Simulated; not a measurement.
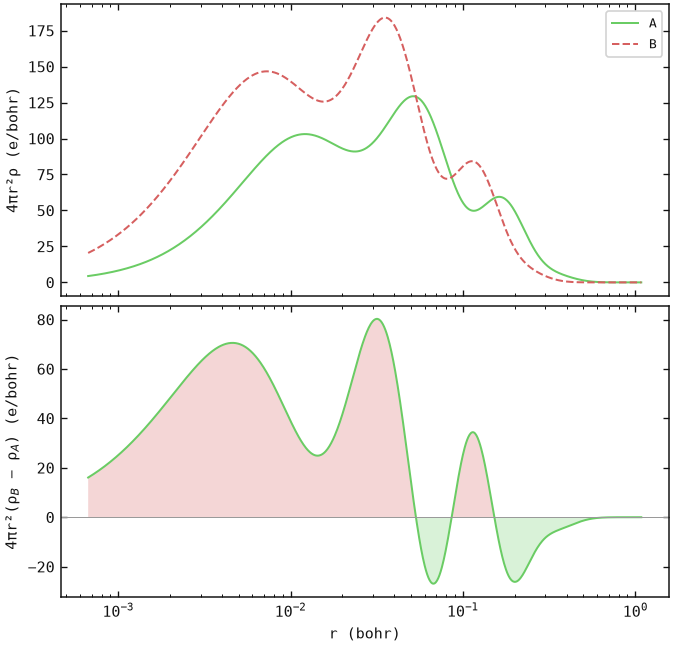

Two nuclei with the same 19 electrons, [Ar] 4s1 (high spin), were computed: Es⁸⁰⁺; Re⁵⁶⁺. The calculation used the in-house radial solver at this level: scalar-relativistic Kohn-Sham, LDA (Slater exchange, Perdew-Wang correlation), spin-polarised, spherical densities, point nucleus.

The plot shows both radial densities and the radial density of run B less that of run A; on the logarithmic r axis, areas aren't charges.

> Which run is A and which is B? Where does the charge move?

A is Re⁵⁶⁺; B is Es⁸⁰⁺. B holds 4.0 electrons more than A where the difference is positive (most at r = 0.032 bohr) and 4.0 electrons fewer where it is negative (most at r = 0.067 bohr), with no net change. The larger nuclear charge draws every shell in.

Run times: of two timed runs behind this, the shorter took 0.13 s of wall time and the longer 0.14 s, on one thread (processor not recorded).
